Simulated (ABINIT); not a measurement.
# LiBe: optical-spectrum calculation (part 1 of 2)

LiBe (F-43m, 2 atoms in the cell), computed with Kohn-Sham DFT of a periodic cell, PBEsol, PseudoDojo NC SR PBEsol v0.4 stringent, no spin polarisation (ABINIT 10.8.3).

The structure was built on a prototype by a generator; it need not be a known phase.

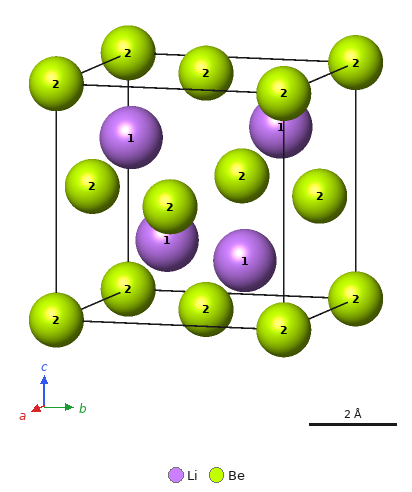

The structure (spheres-only view of the cell 4 times as large as that of the calculation, set on its symmetry axes, seen slightly off an axis; atoms are numbered from 1 in the order of the input). An atom can appear more than once, as a periodic image.

The input
```
ndtset 3

pp_dirpath "./"
pseudos "Li.upf, Be.upf"

acell 3*1.0 Angstrom
rprim
     0.0000000000     2.7647500000     2.7647500000
     2.7647500000     0.0000000000     2.7647500000
     2.7647500000     2.7647500000     0.0000000000
ntypat 2
znucl 3 4
natom 2
typat 1 2
xred
            3/4            3/4            3/4
            0.0            0.0            0.0

ecut 49.0

ngkpt 8 8 8
nshiftk 4
shiftk
     0.5000000000     0.5000000000     0.5000000000
     0.5000000000     0.0000000000     0.0000000000
     0.0000000000     0.5000000000     0.0000000000
     0.0000000000     0.0000000000     0.5000000000
istwfk *1

ixc -116133

occopt 3
tsmear 0.00734986

nstep 80

iomode 3
prteig 0
prtebands 0

nband1 8
tolvrs1 1.0e-12
prtden1 1
prtwf1 0
kptopt1 1

iscf2 -3
getden2 1
nband2 20
nbdbuf2 4
tolwfr2 1.0e-12
nstep2 120
prtden2 0
kptopt2 1

optdriver3 8
wfk_task3 "wfk_optics_fullbz"
getwfk3 2
nband3 16
kptopt3 1
prtevk3 1
inclvkb3 2
```

File optic.abi
```
&FILES
 ddkfile_1 = 'runo_DS3_1_EVK.nc',
 ddkfile_2 = 'runo_DS3_2_EVK.nc',
 ddkfile_3 = 'runo_DS3_3_EVK.nc',
 wfkfile = 'runo_DS3_WFK.nc'
/
&PARAMETERS
 broadening = 0.005512,
 domega = 0.002,
 maxomega = 0.8,
 scissor = 0.000000,
 tolerance = 0.002
/
&COMPUTATIONS
 num_lin_comp = 1,
 lin_comp = 11,
 num_nonlin_comp = 0
/
```

Run on 1 thread of Arm Neoverse V1, 24 GiB of memory available, shared host.

Command:
```bash
abinit run.abi > log 2>&1
optic optic.abi > optic.log 2>&1
```

What the program printed
```
.Version 10.8.3 of ABINIT
 DATASET    1 : space group F-4 3 m (#216); Bravais cF (face-center cubic)
================================================================================
 Values of the parameters that define the memory need for DATASET  1.
     intxc =       0    ionmov =       0      iscf =       7    lmnmax =       4
     lnmax =       4     mgfft =      48  mpssoang =       2    mqgrid =    3001
     natom =       2  nloc_mem =       1    nspden =       1   nspinor =       1
    nsppol =       1      nsym =      24    n1xccc =       0    ntypat =       2
    occopt =       3   xclevel =       2
       mpw =        4696          nfft =      110592          nkpt =          60
================================================================================
================================================================================

 DATASET    2 : space group F-4 3 m (#216); Bravais cF (face-center cubic)
================================================================================
 Values of the parameters that define the memory need for DATASET  2.
     intxc =       0    ionmov =       0      iscf =      -3    lmnmax =       4
     lnmax =       4     mgfft =      48  mpssoang =       2    mqgrid =    3001
     natom =       2  nloc_mem =       1    nspden =       1   nspinor =       1
    nsppol =       1      nsym =      24    n1xccc =       0    ntypat =       2
    occopt =       3   xclevel =       2
       mpw =        4696          nfft =      110592          nkpt =          60
================================================================================
================================================================================

 DATASET    3 : space group F-4 3 m (#216); Bravais cF (face-center cubic)
================================================================================
 Values of the parameters that define the memory need for DATASET  3.
     intxc =       0    ionmov =       0      iscf =       7    lmnmax =       4
     lnmax =       4     mgfft =      48  mpssoang =       2    mqgrid =    3001
     natom =       2  nloc_mem =       1    nspden =       1   nspinor =       1
    nsppol =       1      nsym =      24    n1xccc =       0    ntypat =       2
    occopt =       3   xclevel =       2
       mpw =        4696          nfft =      110592          nkpt =          60
================================================================================
================================================================================

--------------------------------------------------------------------------------
------------- Echo of variables that govern the present computation ------------
--------------------------------------------------------------------------------
 -outvars: echo values of preprocessed input variables --------
            acell      1.8897261259E+00  1.8897261259E+00  1.8897261259E+00 Bohr
              amu      6.94100000E+00  9.01218200E+00
             ecut      4.90000000E+01 Hartree
           getden1          0
           getden2          1
           getden3          0
           getwfk1          0
           getwfk2          0
           getwfk3          2
             iscf1          7
             iscf2         -3
             iscf3          7
              ixc     -116133
           jdtset        1    2    3
                       outvar_i_n : Printing only first  50 k-points.
         kptrlatt        8   -8    8     -8    8    8     -8   -8    8
          kptrlen      8.35939249E+01
            natom           2
            nband1          8
            nband2         20
            nband3         16
           nbdbuf1          0
           nbdbuf2          4
           nbdbuf3          0
           ndtset           3
            ngfft          48      48      48
             nkpt          60
            nstep1         80
            nstep2        120
            nstep3         80
             nsym          24
           ntypat           2
                       prtocc : prtvol=0, do not print more k-points.
                       prtocc : prtvol=0, do not print more k-points.
                       prtocc : prtvol=0, do not print more k-points.
           occopt           3
        optdriver1          0
        optdriver2          0
        optdriver3          8
           prtden1          1
           prtden2          0
           prtden3          1
        prtebands           0
           prteig           0
           prtevk1          0
           prtevk2          0
           prtevk3          1
            prtwf1          0
            prtwf2          1
            prtwf3          1
            rprim      0.0000000000E+00  2.7647500000E+00  2.7647500000E+00
                       2.7647500000E+00  0.0000000000E+00  2.7647500000E+00
                       2.7647500000E+00  2.7647500000E+00  0.0000000000E+00
           shiftk      5.00000000E-01  5.00000000E-01  5.00000000E-01
          spgroup         216
           tolvrs1     1.00000000E-12
           tolvrs2     0.00000000E+00
           tolvrs3     0.00000000E+00
           tolwfr1     0.00000000E+00
           tolwfr2     1.00000000E-12
           tolwfr3     0.00000000E+00
           tsmear      7.34986000E-03 Hartree
            typat      1  2
         wfk_task1          0
         wfk_task2          0
         wfk_task3          7
                       outvars : Printing only first  50 k-points.
           xangst      4.1471250000E+00  4.1471250000E+00  4.1471250000E+00
                       0.0000000000E+00  0.0000000000E+00  0.0000000000E+00
            xcart      7.8369304599E+00  7.8369304599E+00  7.8369304599E+00
                       0.0000000000E+00  0.0000000000E+00  0.0000000000E+00
             xred      7.5000000000E-01  7.5000000000E-01  7.5000000000E-01
                       0.0000000000E+00  0.0000000000E+00  0.0000000000E+00
            znucl        3.00000    4.00000

================================================================================

 chkinp: Checking input parameters for consistency, jdtset=   1.

 chkinp: Checking input parameters for consistency, jdtset=   2.

 chkinp: Checking input parameters for consistency, jdtset=   3.

================================================================================
== DATASET  1 ==================================================================

--- !DatasetInfo
iteration_state: {dtset: 1, }
dimensions: {natom: 2, nkpt: 60, mband: 8, nsppol: 1, nspinor: 1, nspden: 1, mpw: 4696, }
cutoff_energies: {ecut:  49.0, pawecutdg:  -1.0, }
electrons: {nelect:   7.00000000E+00, charge:   0.00000000E+00, occopt:   3.00000000E+00, tsmear:   7.34986000E-03, }
meta: {optdriver: 0, ionmov: 0, optcell: 0, iscf: 7, paral_kgb: 0, }
...

 Real(R)+Recip(G) space primitive vectors, cartesian coordinates (Bohr,Bohr^-1):
 R(1)=  0.0000000  5.2246203  5.2246203  G(1)= -0.0957007  0.0957007  0.0957007
 R(2)=  5.2246203  0.0000000  5.2246203  G(2)=  0.0957007 -0.0957007  0.0957007
 R(3)=  5.2246203  5.2246203  0.0000000  G(3)=  0.0957007  0.0957007 -0.0957007
 Unit cell volume ucvol=  2.8522934E+02 bohr^3
 Angles (23,13,12)=  6.00000000E+01  6.00000000E+01  6.00000000E+01 degrees

 getcut: wavevector=  0.0000  0.0000  0.0000  ngfft=  48  48  48
         ecut(hartree)=     49.000   => boxcut(ratio)=   2.06162

--- Pseudopotential description ------------------------------------------------
- pspini: atom type   1  psp file is ./Li.upf
   3.00000   3.00000  180301                  znucl, zion, pspdat
12 -116133 1 -1 1944                          pspcod,pspxc,lmax,lloc,mmax
     nproj     2     2

- pspini: atom type   2  psp file is ./Be.upf
   4.00000   4.00000  180301                  znucl, zion, pspdat
12 -116133 1 -1 1358                          pspcod,pspxc,lmax,lloc,mmax
     nproj     2     2

   3.82780763E+01                                ecore*ucvol(ha*bohr**3)
--------------------------------------------------------------------------------

================================================================================

--- !BeginCycle
iteration_state: {dtset: 1, }
solver: {iscf: 7, nstep: 80, nline: 4, wfoptalg: 0, }
tolerances: {tolvrs: 1.00E-12, }
...

     iter   Etot(hartree)      deltaE(h)  residm     vres2
 ETOT  1  -21.203868731735    -2.120E+01 8.972E-02 7.225E-01
 ETOT  2  -21.218220457772    -1.435E-02 1.165E-03 7.376E-02
 ETOT  3  -21.218224779097    -4.321E-06 2.104E-04 3.732E-03
 ETOT  4  -21.218224934408    -1.553E-07 3.469E-04 1.192E-04
 ETOT  5  -21.218224938016    -3.607E-09 1.240E-05 6.250E-06
 ETOT  6  -21.218224938168    -1.521E-10 2.095E-05 1.606E-07
 ETOT  7  -21.218224938173    -4.956E-12 4.088E-06 1.586E-09
 ETOT  8  -21.218224938173    -3.517E-13 1.375E-05 1.701E-11
 ETOT  9  -21.218224938172     6.111E-13 2.867E-06 1.217E-12
 ETOT 10  -21.218224938172     2.913E-13 9.807E-06 1.927E-14

 At SCF step   10       vres2   =  1.93E-14 < tolvrs=  1.00E-12 =>converged.

 Cartesian components of stress tensor (hartree/bohr^3)
  sigma(1 1)=  1.06479528E-05  sigma(3 2)=  0.00000000E+00
  sigma(2 2)=  1.06479528E-05  sigma(3 1)=  0.00000000E+00
  sigma(3 3)=  1.06479528E-05  sigma(2 1)=  0.00000000E+00
```
